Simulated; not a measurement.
```yaml
atoms:
  - { symbol: C, position_ang: [0.3547, -1.3403, -0.6744] }
  - { symbol: F, position_ang: [-1.9288, 0.4570, 1.7575] }
  - { symbol: F, position_ang: [-2.8611, 2.0370, 0.0072] }
  - { symbol: O, position_ang: [0.0206, -0.1874, 0.0334] }
  - { symbol: O, position_ang: [-0.2052, 2.5043, 0.6089] }
  - { symbol: O, position_ang: [-1.3216, 1.0680, -1.6941] }
  - { symbol: W, position_ang: [-1.1869, 1.1960, 0.2031] }
  - { symbol: H, position_ang: [1.4445, -1.4872, -0.6410] }
  - { symbol: H, position_ang: [0.0297, -1.2254, -1.7228] }
  - { symbol: H, position_ang: [-0.1431, -2.2186, -0.2326] }
  - { symbol: H, position_ang: [-2.0127, 1.5753, -2.1377] }
```

Geometry: PBE0-D4/def2-SVP; core potentials replace the inner electrons of W.

All numbers below come from an electronic-structure code, isolated molecule in a Gaussian basis; Kohn-Sham density functional theory, functional PBE0.

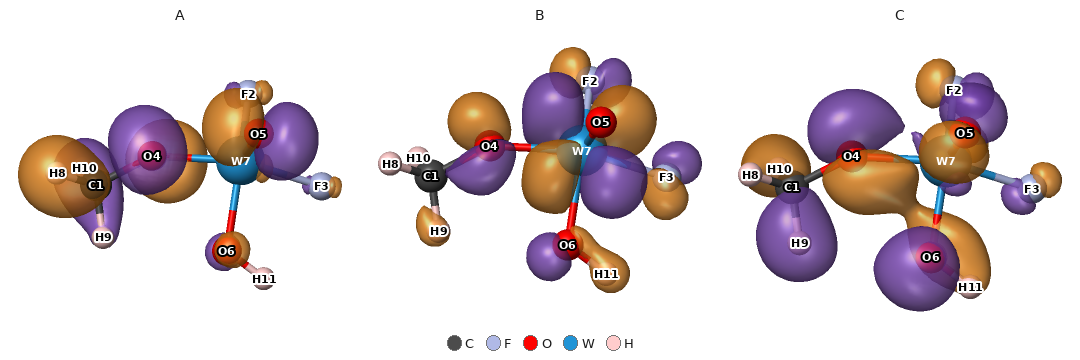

CH4F2O3W (SMILES C[O][W](=[O])([OH])([F])[F]). Three frontier orbitals at ±0.1 Å⁻³ᐟ² (orange and purple are the two phases), in no order.

**Order the three orbitals by energy and name them.**

C is the HOMO−1 (−9.78 eV). Its weight (Hirshfeld) is mainly on O4 (about 30 %), O6 (about 25 %), O5 (about 10 %), C1 (about 10 %), W7 (about 10 %) and H9 (about 5 %). A is the HOMO (−9.46 eV). Its weight (Hirshfeld) is mainly on O4 (about 40 %), O5 (about 25 %), C1 (about 10 %) and H8 (about 10 %). B is the LUMO (−3.15 eV). It lies mainly on W7 (about 65 %), O4 (about 10 %), F2 (about 5 %) and F3 (about 5 %).

**What is the HOMO–LUMO gap?**

6.31 eV between the orbital energies.

The run behind this (11 atoms in its input) needed 18 s of wall time on 2 threads of Arm Neoverse N1. Launch command: `dft run input.yaml --threads 2 --pin off --max-ram 6090MiB --events-out events.jsonl --progress --plain --runs-dir runs`. The host was shared, and the program was a development build.
